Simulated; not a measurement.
# Bond angles in amorphous 74TiO₂–26ZrO₂ (mol %)

Amorphous 74TiO₂–26ZrO₂ (mol %) at 3.89 g/cm³. The cell comes from a melt at 4000 K, run with the pair potential of Pedone and co-workers (2006) and cooled to 300 K at 50 K/ps. After that the atoms were relaxed with PBEsol in the fixed cell. At this density PBEsol finds a pressure of −4.1 GPa: the cell would rather shrink.

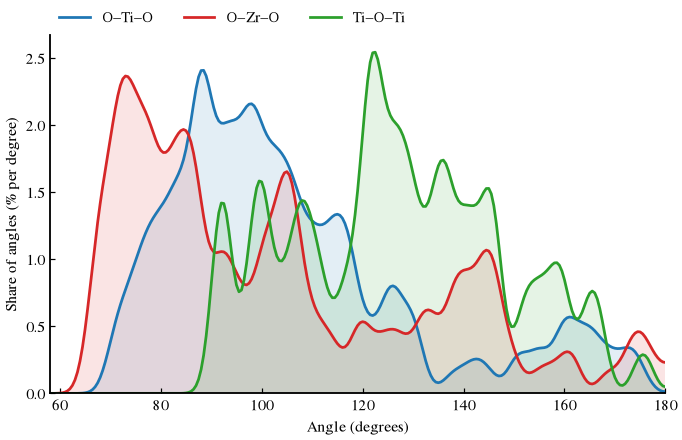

The O–Ti–O angles average 106.2° with a standard deviation of 25.1°; 14 of the 26 Ti atoms have five neighbours, 7 four and 5 six, counted to 2.5 Å. The O–Zr–O angles average 102.8° with a standard deviation of 29.5°; 4 of the 9 Zr atoms have seven neighbours, 3 six and 2 five, counted to 2.8 Å. The Ti–O–Ti angles average 127.0° with a standard deviation of 21.0°. The curves are smoothed by 2°.

Unless a measurement is named, the values are calculated.

Run time: 6.1 min on 4 threads of Arm Neoverse V2, shared host (relaxation of atoms, PBEsol, Zr9Ti26O70, 105 atoms, k-mesh 1×1×1, cutoff 420 eV).
